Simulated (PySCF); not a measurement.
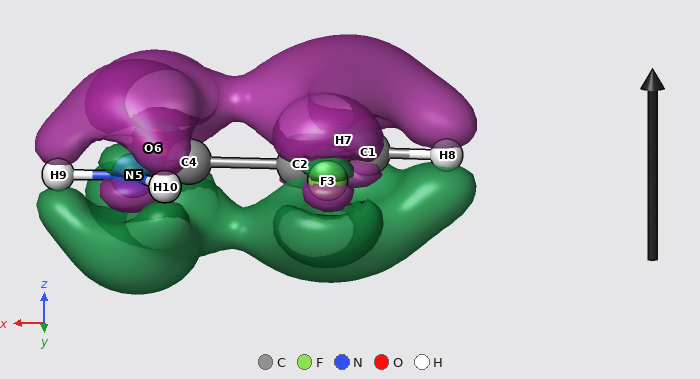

*C3H4FNO, SMILES `C=C(F)C(N)=O`. Change of the electron density in a uniform field of 0.41 V/Å along +z (arrow), surfaces at ±0.002 e/Å³ (green: gain, purple: loss).*

PySCF calculation, TPSSh/def2-SVPD, gas phase; geometry: GFN2-xTB. No frequency check shows the geometry to be a minimum.

Input script:

```python
import numpy as np
from pyscf import gto, scf, dft
from pyscf.scf import atom_ks, atom_hf
from scipy.linalg import block_diag

def solve(mol, dm0=None, hcore=None):
    mf = (dft.UKS if mol.spin else dft.RKS)(mol, xc='tpssh')
    mf.grids.level = 3
    mf = mf.density_fit(auxbasis='def2-universal-jkfit')
    mf.conv_tol, mf.max_cycle = 1e-8, 80
    if hcore is not None:
        mf.get_hcore = lambda *args: hcore
    mf.kernel(dm0)
    if not mf.converged:
        mf = mf.newton().run(mf.mo_coeff, mf.mo_occ, max_cycle=30)
    assert mf.converged, 'SCF not converged'
    return mf

mol = gto.M(atom='''
C     -1.64821    -0.94506     0.00000
C     -0.73198     0.00770     0.00000
F     -1.09061     1.31631     0.00000
C      0.74282    -0.23787     0.00000
N      1.49500     0.88249     0.00000
O      1.20299    -1.35874     0.00000
H     -1.32789    -1.97038     0.00000
H     -2.70090    -0.72614     0.00000
H      2.49686     0.79440     0.00000
H      1.08271     1.79929     0.00000
''', basis='def2-svpd', charge=0, spin=0, verbose=4)
field = np.array([0.0, 0.0, 0.008])  # atomic units
mol.set_common_orig(mol.atom_charges() @ mol.atom_coords() / mol.atom_charges().sum())
mf = solve(mol)
out = dict(dm0=mf.make_rdm1(), d0=mf.dip_moment(unit='AU'), e0=mf.e_tot)
for name, sign in (('p', 1), ('m', -1)):
    h = mf.get_hcore() + sign * np.einsum('x,xij->ij', field, mol.intor('int1e_r'))
    mi = solve(mol, mf.make_rdm1(), h)
    out.update({'dm' + name: mi.make_rdm1(), 'd' + name: mi.dip_moment(unit='AU'), 'e' + name: mi.e_tot})
# spherically averaged free atoms, for the promolecule
atm = atom_ks.get_atm_nrks(mol, xc='tpssh')
pro = block_diag(*[(atm[a[0]][2] * atm[a[0]][3]) @ atm[a[0]][2].T for a in mol._atom])
np.savez('result.npz', pro=pro, **out)
```

Command:

```sh
OMP_NUM_THREADS=1 python input.py
```

The run took 79 s on 1 thread of Intel(R) Xeon(R) Platinum 8488C (Sapphire Rapids), with other jobs on the host, peak memory 0.78 GiB.

Partitions, critical points and surface values were worked out afterwards from this run's density.

### What dipole is induced, and what polarisability does it imply?

The induced dipole is 0.67 D (along the field); α along this axis, from the fields in both directions, is 33 bohr³ (4.9 Å³).

### Which atoms gain and lose the most charge?

Hardly any: no atom's Hirshfeld charge changes by as much as 0.002 e. The density shifts from one side of each atom to the other; 0.076 electrons are displaced in all.
